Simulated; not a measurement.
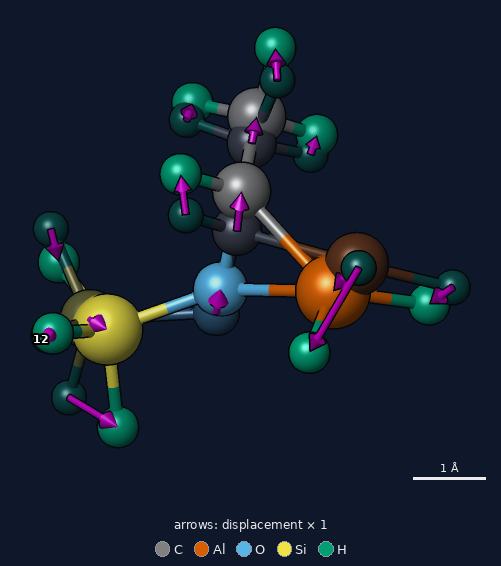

A relaxation of C₂H₉AlOSi (coarse preliminary run). The starting structure is drawn faded, the final one solid; purple arrows show the displacements, at their true length. The two geometries are superimposed by the best rigid fit.

A ball-and-stick model, seen at a tilt.

The start comes from a force field.

Theory: RKS PBE-D4/def2-SVP. (force threshold 0.03 eV/Å; at most 200 steps)

Atoms of which element are displaced furthest, and by how much?

Hydrogen: up to 1.47 Å, against 0.59 Å for carbon.

What happened in the run?

The largest move after the best rigid fit is that of an H atom, 1.47 Å. Largest moves by element: H 1.47 Å, C 0.59 Å, Al 0.55 Å, O 0.48 Å, Si 0.38 Å. Near-neighbour distances that change, for instance: Al–Si 4.285 → 3.536 Å, Al–O 2.714 → 1.980 Å, C–O 1.428 → 1.546 Å, O–Si 1.783 → 1.710 Å. Bond angles that change, for instance: Al–C–O 104.4° → 67.0°, C–C–Al 109.2° → 126.7°, Al–C–H 103.2° → 118.6°. The energy falls by 77.3 kJ/mol in 14 accepted moves (15 points after the start). Largest force component: 2.5 eV/Å at the start, 0.02 eV/Å at the end. The line search rejected the trial step at point 9 of the run, counted from 0.

The run behind this (14 atoms in its input) took 27 s of wall time on 4 threads of Arm Neoverse V1. Command: `dft run in.yaml --threads 4 --pin off --events-out ev --progress --plain --max-ram 10444MiB`. The host was shared, and the program was a development build.
